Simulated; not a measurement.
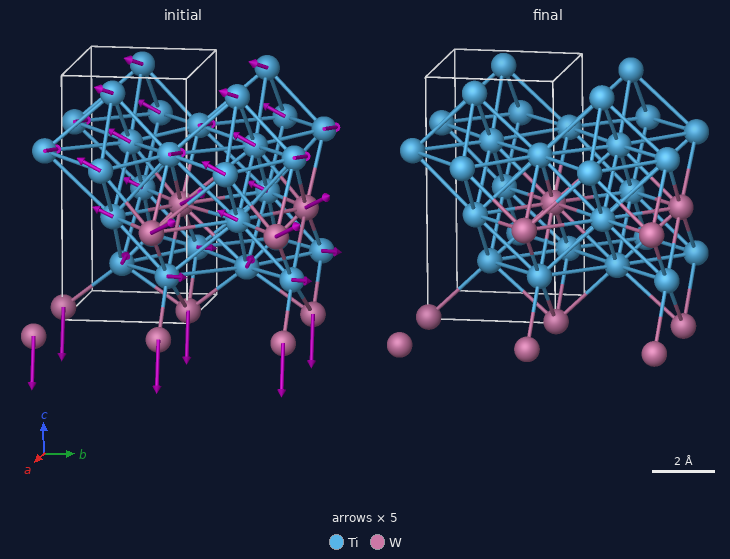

The structure of a crystal of Ti₃W (a generated structure, set up in P1) (coarse preliminary run) before (left) and after (right) a relaxation, at one scale. The purple arrows give the displacements (the part carried along by the change of the cell is left out), 5 times their true length.

A ball-and-stick model of the cell of the calculation, reduced to other axes, repeated 2 × 2 × 1 with one cell outlined, seen slightly off an axis. Lengths and directions refer to the drawn axes.

Method: DFT PBE, scalar-relativistic, plane waves, PAW.

Input
```yaml
crystal:
  lattice:
    - [0.07101744, 4.2063611031, 0.0151949776]
    - [0.0265446956, 0.0151949776, 4.0172173947]
    - [8.2454758513, 0.14203488, 0.0530893912]
  atoms:
    - { symbol: Ti, position: [1.0062978024, 0.4579330981, 0.2444505285] }
    - { symbol: Ti, position: [1.0300128798, 0.4692226415, 0.7445858787] }
    - { symbol: Ti, position: [0.4766957625, 0.5242430474, 0.0082410718] }
    - { symbol: Ti, position: [0.4710760807, 0.4983175873, 0.5105792506] }
    - { symbol: Ti, position: [0.4509706761, 1.0054903599, 0.2646949183] }
    - { symbol: Ti, position: [0.5123214995, 0.9665706712, 0.7577782564] }
    - { symbol: W, position: [1.0534234287, 0.0413834527, 0.5170160106] }
    - { symbol: W, position: [-0.0007981297, 0.0368391419, 0.9526540852] }
basis:
  ecutwfc: 420
kpoints:
  mp_grid: { grid: [6, 6, 4] }
hamiltonian:
  xc: pbe
scf:
  occupations: { method: gaussian, width: 0.2 }
  lower_state_search: "off"
output:
  forces: true
  stress: true
  eigenvalues: true
relax:
  adjacent_minimum: "off"
  f_tol: 0.025
  max_steps: 60
  cell: { stress_tol: 0.25 }
```

Command:
```bash
dft run input.yaml --threads 1 --pin off --max-ram 2560MiB --backend cpu --events-out ev --progress --plain --runs-dir out
```

### What changed between the two?

The run was cut off at its time limit before the relaxation converged, so the last structure is only a point on the way. The atom that moves furthest relative to the cell is W8 (0.36 Å along [1 0 −1]). By element the largest moves are W 0.36 Å, Ti 0.23 Å. The volume changes by −5.4 %, with a 4.017 → 3.779 Å (−5.9 %), b 4.207 → 4.283 Å (+1.8 %), c 8.247 → 8.138 Å (−1.3 %), α 88.0° → 89.1°, β 89.2° → 89.9°, γ 89.6° → 90.7°. Near-neighbour distances that change, for instance: Ti1–W8 3.325 → 2.761 Å, Ti1–W7 3.280 → 2.726 Å, Ti4–W7 3.295 → 2.825 Å, Ti5–W8 3.398 → 3.009 Å. The space group stays P1 (No. 1). After 2 geometry steps the energy has fallen by 191 meV per atom. The largest force component goes from 2.5 to 0.39 eV/Å. The pressure goes from 1.60 to 2.89 GPa. The run took 4.6 min on 1 thread of Arm Neoverse V1, with other jobs on the host, peak memory 0.66 GiB.
